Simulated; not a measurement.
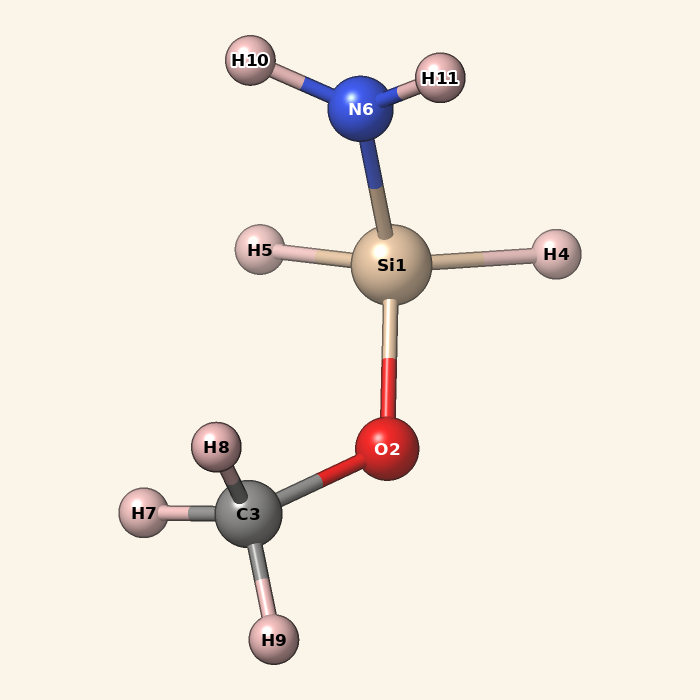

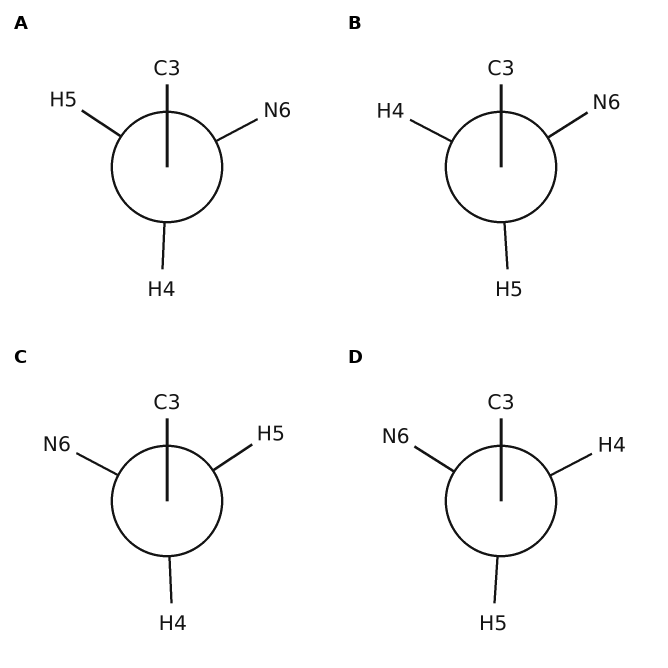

Distant atoms are faded towards the background colour. Bonds that would overlap in a projection are set slightly apart. The geometry was computed by an optimisation with PBE0-D4/def2-TZVP.

Which Newman projection shows the view along O2–Si1, with O2 in front?

A. The torsion angle C3–O2–Si1–N6 is 62°, synclinal (gauche).

Cost: the PBE0-D4/def2-TZVP relaxation behind this (11 atoms in its input) took 16 s on 4 threads of Intel Xeon at 2.5 GHz. The host was shared with other jobs. The program was a development build.
